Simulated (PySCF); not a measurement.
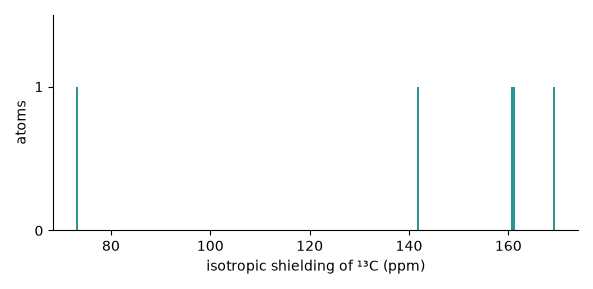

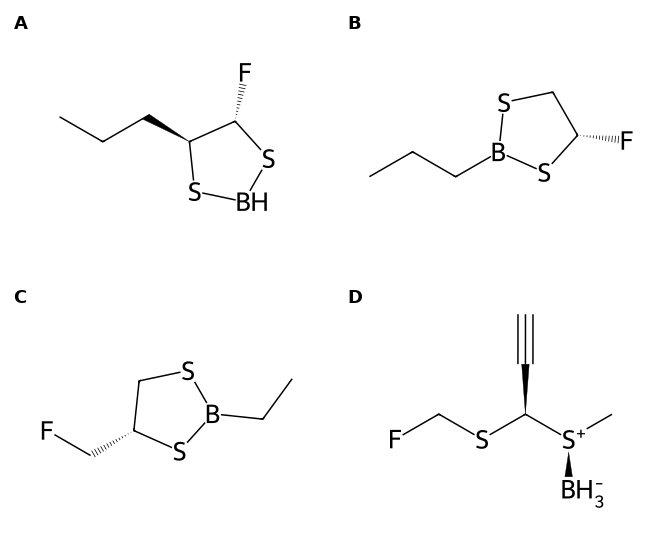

The sticks are computed shieldings of one of the molecules, for one fixed geometry (GFN2-xTB) with near-equal lines merged to their mean. Low shielding means a high chemical shift. Method: GIAO PBE0/pcSseg-1 NMR shielding, non-relativistic, gas phase (PySCF 2.14.0).

> Which molecule gives this pattern?

B, `CCCB1SC[C@H](F)S1`. Its 5 C atoms give lines at 73.2, 141.8, 160.7, 161.2, 169.2 ppm.

The geometry is semi-empirical. Around B such bond lengths and angles can be off by a tenth of an ångström or more and by several degrees, and values that hang on the shape move with them.

Cost: 4 timed runs behind this (PBE0/pcSseg-1 NMR shielding; inputs of 19 atoms) took 44 to 54 s of wall time each, on one thread of Arm Neoverse V2. The hosts were shared with other jobs, which can slow a run.
